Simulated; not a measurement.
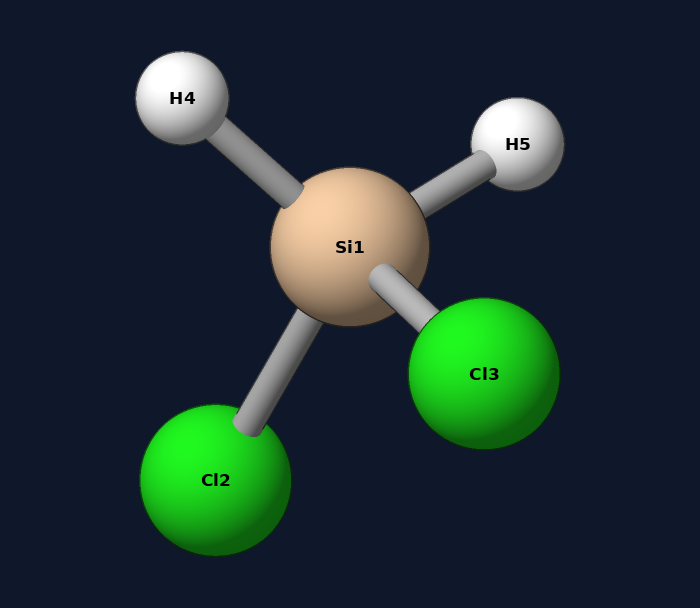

The questions are on Mulliken charges. Computed geometry: PBE0-D4/def2-TZVP optimisation. Level of theory: RKS PBE0-D4/def2-TZVP.

List the Mulliken charges.

| atom | value (e) |
| --- | --- |
| Si1 | 0.44 |
| Cl2 | −0.22 |
| Cl3 | −0.22 |
| H4 | 0.00 |
| H5 | 0.00 |

Mulliken values depend strongly on the basis set and can even reverse the polarity of a bond.

The PBE0-D4/def2-TZVP vibrational analysis behind this (5 atoms in its input) took 34 s of wall time on 4 threads of Arm Neoverse N1. The host was shared, and the program was a development build.
